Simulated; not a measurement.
Geometry relaxation of TiSi (part 1 of 2)

System: TiSi (16 atoms in the cell).
Method: DFT PBEsol, scalar-relativistic, plane waves, PAW, no spin polarisation.

The structure was built on a prototype by a generator; it need not be a known phase. It belongs to a series of runs on one base structure; here: elements placed on the hcp lattice with unlike neighbours, relaxed further on a centred mesh. Figures and captions count atoms from 1; the log counts them from 0 in places.

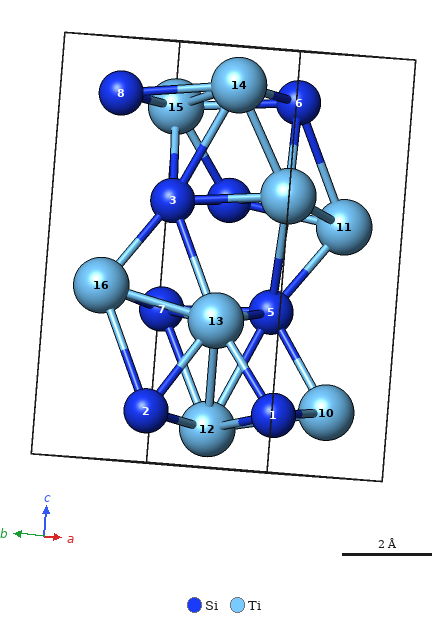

*The structure as given in the input (ball-and-stick view of the cell of the calculation, seen at an oblique angle; atoms are numbered from 1 in the order of the input). An atom can appear more than once, as a periodic image.*

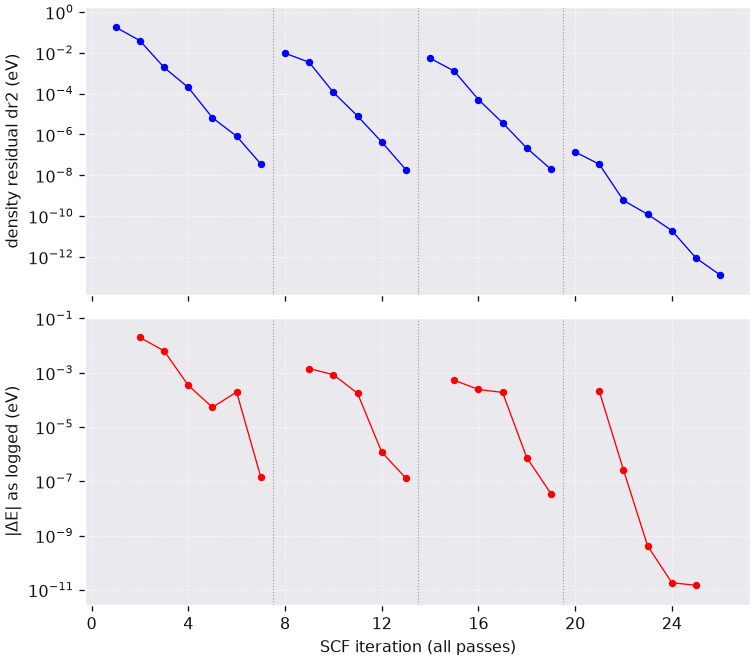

*Convergence of the self-consistent field: density residual dr2 and size of the energy change against the SCF iteration. The dotted lines part the SCF passes of the relaxation: geometry steps, rejected trials and re-solves on a re-selected basis.*

The passes take 7, 6, 6 and 7 iterations.

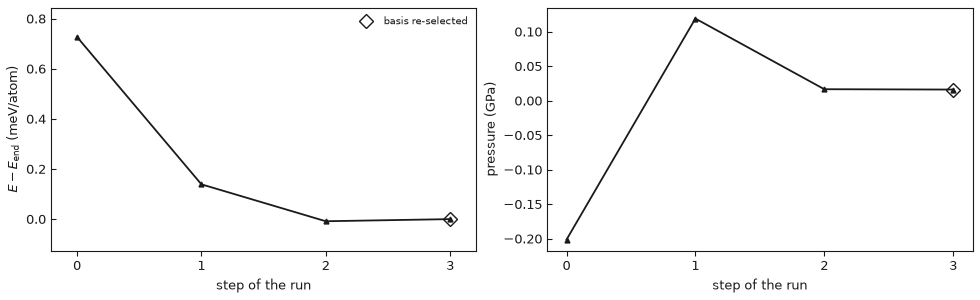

*Progress of the relaxation, step by step (the first geometry is step 0 here and step 1 in the log).*

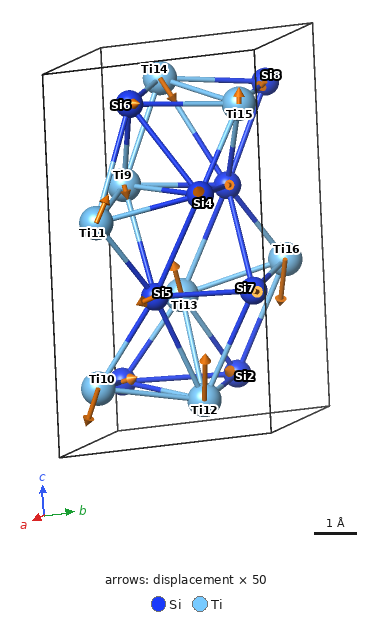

*The starting structure with the displacements (without the part carried along by the change of the cell) as orange arrows, magnified 50 times (ball-and-stick view of the cell of the calculation, seen slightly off an axis).*

The largest moves relative to the cell, 0.029 Å, are those of Ti12 and Ti16. By element the largest moves are Ti 0.029 Å, Si 0.012 Å. Cell: a 5.274 → 5.289 Å (+0.3 %), b 5.315 → 5.318 Å (+0.1 %), c 9.658 → 9.581 Å (−0.8 %). Volume −0.4 %. Distances before and after: Si2–Ti16 3.121 → 3.074 Å, Si1–Ti16 3.023 → 2.977 Å, Si3–Ti13 2.976 → 2.941 Å, Si3–Ti14 3.062 → 3.030 Å. The space group stays C2 (No. 5). The energy falls by 0.7 meV per atom in 2 geometry steps. The largest force component goes from 0.11 to 0.015 eV/Å. Pressure: −0.20 GPa at the start and 0.02 GPa at the end. A last SCF at the same geometry on a re-selected plane-wave basis shifts the energy by +0.0 meV per atom. (Atoms are counted from 1 in the order of the input.)

The input that produced these results follows, with the program's output.

### The input
```yaml
crystal:
  lattice:
    - [2.5971648163, -4.5681309134, 0.4502586939]
    - [2.6572438934, 4.6028175955, -1.69121e-05]
    - [0.7203868518, -0.4159467887, 9.6218907244]
  atoms:
    - { symbol: Si, position: [0.1951117095, 0.0873291101, 0.1367713538] }
    - { symbol: Si, position: [0.2086246415, 0.6323926831, 0.1230960301] }
    - { symbol: Si, position: [0.3716731249, 0.6698632308, 0.6237686466] }
    - { symbol: Si, position: [0.8849272161, 0.6827611336, 0.6335550833] }
    - { symbol: Si, position: [0.7906723255, 0.4234125671, 0.378246629] }
    - { symbol: Si, position: [0.627507695, 0.2977465648, 0.8775902687] }
    - { symbol: Si, position: [0.8043340774, 0.8919184587, 0.3645413351] }
    - { symbol: Si, position: [0.1145865984, 0.7976889672, 0.8677809765] }
    - { symbol: Ti, position: [0.3728218857, 0.1849446626, 0.6561262529] }
    - { symbol: Ti, position: [0.7007412806, 0.1131742171, 0.152282297] }
    - { symbol: Ti, position: [0.8877121639, 0.1905855911, 0.5923784419] }
    - { symbol: Ti, position: [0.7058025431, 0.6110516661, 0.0909111421] }
    - { symbol: Ti, position: [0.2986186067, 0.4120895401, 0.34903296] }
    - { symbol: Ti, position: [0.1115848875, 0.302690915, 0.9089636822] }
    - { symbol: Ti, position: [0.6266242961, 0.8118558849, 0.8451155794] }
    - { symbol: Ti, position: [0.2935328594, 0.9048471133, 0.4104040933] }
  symmetry: { detect: false }
basis:
  ecutwfc: 420
kpoints:
  mp_grid: { grid: [5, 5, 2] }
hamiltonian:
  xc: pbesol
scf:
  occupations: { method: gaussian, width: 0.1 }
  lower_state_search: "off"
output:
  forces: true
  stress: true
  eigenvalues: true
relax:
  adjacent_minimum: "off"
  f_tol: 0.04
  max_steps: 25
  cell: { stress_tol: 0.3 }
```

Command:
```bash
dft run input.yaml --threads 4 --pin off --max-ram 9216MiB --backend cpu --events-out ev --progress --plain --runs-dir out
```

### What the program printed
```
Engine: dft, aarch64-unknown-linux-gnu
Pseudopotentials: kind: paw
Pseudopotential: Si, paw, valence charge 4, recommended cutoff 420 eV (normal), Si.paw
Pseudopotential: Ti, paw, valence charge 12, recommended cutoff 420 eV (normal), Ti.paw
Functional definition: PBEsol
  exchange = pbesol_x
  correlation = pbesol_c
Crystal: 16 atoms, lattice volume = 229.829 Å³
Basis set: ecut = 420 eV, 4481 PW (Γ), exchange–correlation on 72×72×144 points (8 copies of the dense FFT grid, shifted against one another)
Bands: 80, of which v1, the nominal top of the filled ones, is band 64 counted from 1 (63 counted from 0)
Symmetry: 1 space group operations
k-points: 26 of 50 (time reversal used)
Non-local potential: Si, projectors of the file, l = 0: 2, l = 1: 2, l = 2: 2
Non-local potential: Ti, projectors of the file, l = 0: 3, l = 1: 2, l = 2: 3, l = 3: 1
PAW form: soft (Blöchl's): semilocal exchange-correlation on the pseudo side does not see the compensation charge
PAW frozen core: Si, regenerated for the run's functional, and the local potential with it (the file was generated under x = pbe(κ = 0.804, μ = 0.2195149727645171), c = pbe(β = 0.06672455060314922))
PAW frozen core: Ti, regenerated for the run's functional, and the local potential with it (the file was generated under x = pbe(κ = 0.804, μ = 0.2195149727645171), c = pbe(β = 0.06672455060314922))
PAW one-centre angular grid: Si, 110 points (default); XC on 64 Gauss nodes
PAW one-centre angular grid: Ti, 590 points (default); XC on 64 Gauss nodes
Initial density: superposition of atomic densities (neutral atoms: chi_scale 0, normalization atom), corrected by the library's trained network
Initial wavefunctions: pseudopotential atomic-orbital guess
Functional: x = pbesol(κ = 0.804, μ = 0.12345679012345678), c = pbesol(β = 0.046)
SCF iter   1: F=—  HF=-24773.040688 eV  |F-HF|=—  |Δ(HF+E_count)|=         —  Δρ=7.43e-3  dr2=1.80e-1  ethr=1.77e-3  ⟨swp⟩=6.5  Hψ=8786  notcnv=0
preconditioner: auto → Kerker (q_TF=auto, 2.475 Å⁻¹)  [metal: Δε(μ)=0.032 eV  Ē_g=5.287 eV  σ=0.100 eV  W_gap=0.18  n_scr=56 (ndim 8)  ℏωp=19.6 eV  f_vac=0.000  D(μ)=8.67/eV (n_scr^D=68)]
SCF iter   2: F=—  HF=-24773.020749 eV  |F-HF|=—  |Δ(HF+E_count)|=   1.99e-2  Δρ=3.54e-3  dr2=3.93e-2  ethr=1.41e-4  ⟨swp⟩=1.8  Hψ=2477  notcnv=0  defer=87
SCF iter   3: F=—  HF=-24773.014363 eV  |F-HF|=—  |Δ(HF+E_count)|=   6.39e-3  Δρ=6.83e-4  dr2=1.92e-3  ethr=3.07e-5  ⟨swp⟩=2.0  Hψ=2268  notcnv=0  defer=87
SCF iter   4: F=—  HF=-24773.014020 eV  |F-HF|=—  |Δ(HF+E_count)|=   3.43e-4  Δρ=3.15e-4  dr2=2.01e-4  ethr=1.50e-6  ⟨swp⟩=2.0  Hψ=2654  notcnv=0  defer=87
SCF iter   5: F=—  HF=-24773.013967 eV  |F-HF|=—  |Δ(HF+E_count)|=   5.31e-5  Δρ=5.37e-5  dr2=6.57e-6  ethr=1.57e-7  ⟨swp⟩=2.0  Hψ=3354  notcnv=0  defer=87
SCF iter   6: F=—  HF=-24773.014161 eV  |F-HF|=—  |Δ(HF+E_count)|=   1.94e-4  Δρ=1.77e-5  dr2=8.19e-7  ethr=5.13e-9  ⟨swp⟩=2.2  Hψ=2857  notcnv=0  defer=130
SCF iter   7: F=-24773.014161 eV  HF=-24773.014161 eV  |F-HF|=2.16e-8  |Δ(HF+E_count)|=   1.42e-7  Δρ=3.62e-6  dr2=3.58e-8  ethr=7.81e-11  ⟨swp⟩=9.4  Hψ=9047  notcnv=0
SCF 1 converged in 7 iterations: F = -24773.014161 eV  dr2 = 3.58e-8
  greatest PAW one-centre occupation: 0.999 electrons in one spin orbital (limit 2), on the Ti atom at site 15 (counted from 0), in its partial waves of l = 0
relax step   1: F+E_penalty+E_count = -24773.01416113 eV  Δ(F+E_penalty+E_count) = +0.000e0 eV  max|allowed force component| = 1.122e-1 eV/Å  Δτ_max = 0.0000 Å  P = -0.201 GPa  Ω = 229.829 Å³  (7 SCF iters, dr2 threshold 1.00e-7 eV, accepted)
Crystal: 16 atoms, lattice volume = 228.946 Å³
Basis set: ecut = 420 eV, 4457 PW (Γ), exchange–correlation on 72×72×144 points (8 copies of the dense FFT grid, shifted against one another)
Initial density: handed on by an earlier stage of this run
Initial wavefunctions: those handed on with the density
iter 1 solved again at ethr=7.52e-6 eV; its pass at ethr=3.10e-3 eV (dr2=9.63e-3 eV) is discarded
SCF iter   1: F=—  HF=-24773.025674 eV  |F-HF|=—  |Δ(HF+E_count)|=         —  Δρ=1.61e-3  dr2=9.59e-3  ethr=7.52e-6  ⟨swp⟩=2.2  Hψ=9099  notcnv=0
preconditioner: auto → Kerker (q_TF=auto, 2.476 Å⁻¹)  [metal: Δε(μ)=0.069 eV  Ē_g=5.282 eV  σ=0.100 eV  W_gap=0.35  n_scr=56 (ndim 8)  ℏωp=19.6 eV  f_vac=0.000  D(μ)=8.70/eV (n_scr^D=68)]
SCF iter   2: F=—  HF=-24773.024243 eV  |F-HF|=—  |Δ(HF+E_count)|=   1.43e-3  Δρ=8.90e-4  dr2=3.44e-3  ethr=7.49e-6  ⟨swp⟩=1.0  Hψ=2080  notcnv=0
SCF iter   3: F=—  HF=-24773.023396 eV  |F-HF|=—  |Δ(HF+E_count)|=   8.47e-4  Δρ=1.52e-4  dr2=1.16e-4  ethr=2.69e-6  ⟨swp⟩=2.0  Hψ=2814  notcnv=0
SCF iter   4: F=—  HF=-24773.023571 eV  |F-HF|=—  |Δ(HF+E_count)|=   1.75e-4  Δρ=5.96e-5  dr2=7.99e-6  ethr=9.09e-8  ⟨swp⟩=2.0  Hψ=2826  notcnv=0
iter 5 did not close the SCF: its close was put off for the readings that it lacked (scf_convergence_deferred on its scf_iter line)
SCF iter   5: F=-24773.023570 eV  HF=-24773.023570 eV  |F-HF|=2.87e-7  |Δ(HF+E_count)|=   1.19e-6  Δρ=1.50e-5  dr2=4.28e-7  ethr=6.24e-9  ⟨swp⟩=2.2  Hψ=2931  notcnv=0
SCF iter   6: F=-24773.023570 eV  HF=-24773.023570 eV  |F-HF|=8.21e-9  |Δ(HF+E_count)|=   1.30e-7  Δρ=3.01e-6  dr2=1.88e-8  ethr=3.35e-10  ⟨swp⟩=3.6  Hψ=8381  notcnv=0
SCF 2 converged in 6 iterations: F = -24773.023570 eV  dr2 = 1.88e-8
  greatest PAW one-centre occupation: 0.999 electrons in one spin orbital (limit 2), on the Ti atom at site 10 (counted from 0), in its partial waves of l = 0
relax step   2: F+E_penalty+E_count = -24773.02356984 eV  Δ(F+E_penalty+E_count) = -9.409e-3 eV  max|allowed force component| = 4.972e-2 eV/Å  Δτ_max = 0.0171 Å  P = +0.119 GPa  Ω = 228.946 Å³  energy of the carried Pulay correction = +1.442e-4 eV  (6 SCF iters, dr2 threshold 1.14e-6 eV, accepted)
Crystal: 16 atoms, lattice volume = 228.899 Å³
Basis set: ecut = 420 eV, 4451 PW (Γ), exchange–correlation on 72×72×144 points (8 copies of the dense FFT grid, shifted against one another)
iter 1 solved again at ethr=4.02e-6 eV; its pass at ethr=3.10e-3 eV (dr2=5.14e-3 eV) is discarded
SCF iter   1: F=—  HF=-24773.026512 eV  |F-HF|=—  |Δ(HF+E_count)|=         —  Δρ=1.09e-3  dr2=5.44e-3  ethr=4.02e-6  ⟨swp⟩=3.0  Hψ=9267  notcnv=0
preconditioner: auto → Kerker (q_TF=auto, 2.476 Å⁻¹)  [metal: Δε(μ)=0.064 eV  Ē_g=5.286 eV  σ=0.100 eV  W_gap=0.32  n_scr=56 (ndim 8)  ℏωp=19.6 eV  f_vac=0.000  D(μ)=8.48/eV (n_scr^D=64)]
SCF iter   2: F=—  HF=-24773.025983 eV  |F-HF|=—  |Δ(HF+E_count)|=   5.29e-4  Δρ=5.33e-4  dr2=1.27e-3  ethr=4.02e-6  ⟨swp⟩=1.0  Hψ=2080  notcnv=0
SCF iter   3: F=—  HF=-24773.025741 eV  |F-HF|=—  |Δ(HF+E_count)|=   2.42e-4  Δρ=1.05e-4  dr2=5.13e-5  ethr=9.93e-7  ⟨swp⟩=2.5  Hψ=2698  notcnv=0
SCF iter   4: F=—  HF=-24773.025929 eV  |F-HF|=—  |Δ(HF+E_count)|=   1.88e-4  Δρ=3.46e-5  dr2=3.70e-6  ethr=4.01e-8  ⟨swp⟩=2.0  Hψ=2847  notcnv=0
SCF iter   5: F=—  HF=-24773.025928 eV  |F-HF|=—  |Δ(HF+E_count)|=   7.39e-7  Δρ=9.44e-6  dr2=2.15e-7  ethr=2.89e-9  ⟨swp⟩=2.9  Hψ=4242  notcnv=0
SCF iter   6: F=-24773.025928 eV  HF=-24773.025928 eV  |F-HF|=1.41e-8  |Δ(HF+E_count)|=   3.50e-8  Δρ=2.54e-6  dr2=1.97e-8  ethr=1.21e-10  ⟨swp⟩=6.3  Hψ=7564  notcnv=0
SCF 3 converged in 6 iterations: F = -24773.025928 eV  dr2 = 1.97e-8
relax step   3: F+E_penalty+E_count = -24773.02592792 eV  Δ(F+E_penalty+E_count) = -2.358e-3 eV  max|allowed force component| = 1.543e-2 eV/Å  Δτ_max = 0.0124 Å  P = +0.017 GPa  Ω = 228.899 Å³  energy of the carried Pulay correction = +1.520e-4 eV  (6 SCF iters, dr2 threshold 1.54e-7 eV, accepted)
Initial wavefunctions: pseudopotential atomic-orbital guess (no wavefunctions were taken with the density)
iter 1 solved again at ethr=1.30e-6 eV; its pass at ethr=3.10e-3 eV (dr2=1.67e-3 eV) is discarded
SCF iter   1: F=—  HF=-24773.025588 eV  |F-HF|=—  |Δ(HF+E_count)|=         —  Δρ=4.80e-5  dr2=1.38e-7  ethr=1.30e-6  ⟨swp⟩=3.0  Hψ=13186  notcnv=0
eigensolver tolerance schedule: the retry pair's looser diagonalisation over-reported the residual by 12043.40 of it (diagonalisation noise at an unbounded share of the residual, at the tolerance the schedule requests for it); recorded, not acted on — ethr = c·dr2/N_el stays at c = 1.0e-1
preconditioner: auto → Kerker (q_TF=auto, 2.476 Å⁻¹)  [metal: Δε(μ)=0.064 eV  Ē_g=5.288 eV  σ=0.100 eV  W_gap=0.33  n_scr=56 (ndim 8)  ℏωp=19.6 eV  f_vac=0.000  D(μ)=8.54/eV (n_scr^D=64)]
SCF iter   2: F=—  HF=-24773.025793 eV  |F-HF|=—  |Δ(HF+E_count)|=   2.05e-4  Δρ=2.43e-5  dr2=3.47e-8  ethr=1.08e-10  ⟨swp⟩=3.0  Hψ=3591  notcnv=0
iter 3 did not close the SCF: its close was put off for the readings that it lacked (scf_convergence_deferred on its scf_iter line)
SCF iter   3: F=-24773.025793 eV  HF=-24773.025793 eV  |F-HF|=6.18e-10  |Δ(HF+E_count)|=   2.61e-7  Δρ=9.63e-7  dr2=5.79e-10  ethr=2.71e-11  ⟨swp⟩=1.0  Hψ=2080  notcnv=0
iter 4 did not close the SCF: its close was put off for the readings that it lacked (scf_convergence_deferred on its scf_iter line)
SCF iter   4: F=-24773.025793 eV  HF=-24773.025793 eV  |F-HF|=6.91e-11  |Δ(HF+E_count)|=  4.11e-10  Δρ=2.22e-7  dr2=1.22e-10  ethr=1.00e-12  ⟨swp⟩=2.4  Hψ=2852  notcnv=0
iter 5 did not close the SCF: its close was put off for the readings that it lacked (scf_convergence_deferred on its scf_iter line)
SCF iter   5: F=-24773.025793 eV  HF=-24773.025793 eV  |F-HF|=2.55e-11  |Δ(HF+E_count)|=  1.82e-11  Δρ=8.46e-8  dr2=1.95e-11  ethr=1.00e-12  ⟨swp⟩=1.0  Hψ=2080  notcnv=0
iter 6 did not close the SCF: its close was put off for the readings that it lacked (scf_convergence_deferred on its scf_iter line)
SCF iter   6: F=-24773.025793 eV  HF=-24773.025793 eV  |F-HF|=7.28e-12  |Δ(HF+E_count)|=  1.46e-11  Δρ=2.09e-8  dr2=8.76e-13  ethr=1.00e-12  ⟨swp⟩=1.0  Hψ=2080  notcnv=0
SCF iter   7: F=-24773.025793 eV  HF=-24773.025793 eV  |F-HF|=3.64e-12  |Δ(HF+E_count)|=    0.00e0  Δρ=7.25e-9  dr2=1.29e-13  ethr=1.00e-12  ⟨swp⟩=2.6  Hψ=4777  notcnv=0
SCF 4 converged in 7 iterations: F = -24773.025793 eV  dr2 = 1.29e-13
```

Time and hardware: the PBEsol cell relaxation behind this (16 atoms in its input) took 59 s on 4 threads of Arm Neoverse V2, with a peak memory of 0.92 GiB. The host was shared with other jobs. The program was a development build.
